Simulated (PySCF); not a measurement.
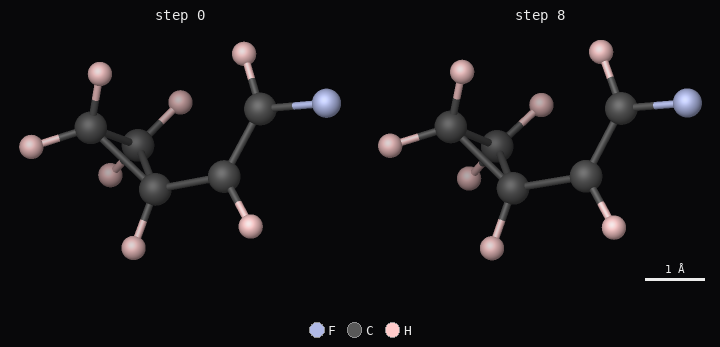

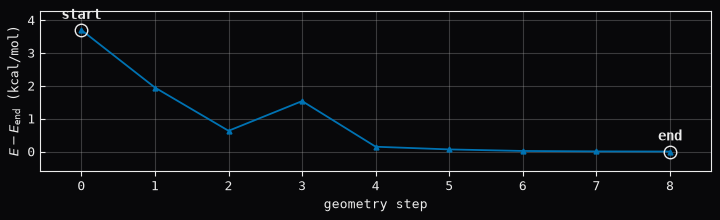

First and last geometry of a relaxation of C5H7F, with the history of the run. A ball-and-stick model, seen at a tilt.

The start comes from GFN2-xTB. Its atoms were then displaced at random by about 0.01 Å.

The calculation used PBE0-D3(BJ)/def2-SVP geometry optimisation, gas phase (PySCF). 

What do the curves and the structures tell?

It converged. Over 8 geometry steps the energy falls by 3.70 kcal/mol. The largest move after the best rigid fit is that of an H atom, 0.13 Å. By element the largest moves are H 0.13 Å, C 0.06 Å, F 0.02 Å. Near-neighbour distances that change, for instance: C–C 1.419 → 1.483 Å, C–F 1.371 → 1.334 Å, C–C 1.537 → 1.508 Å, C–H 1.069 → 1.093 Å. Among the angles between lasting bonds that change: C–C–H 115.4° → 113.1°, C–C–H 113.3° → 115.3°. The run took 47 s on 1 thread of Arm Neoverse V1, with other jobs on the host.
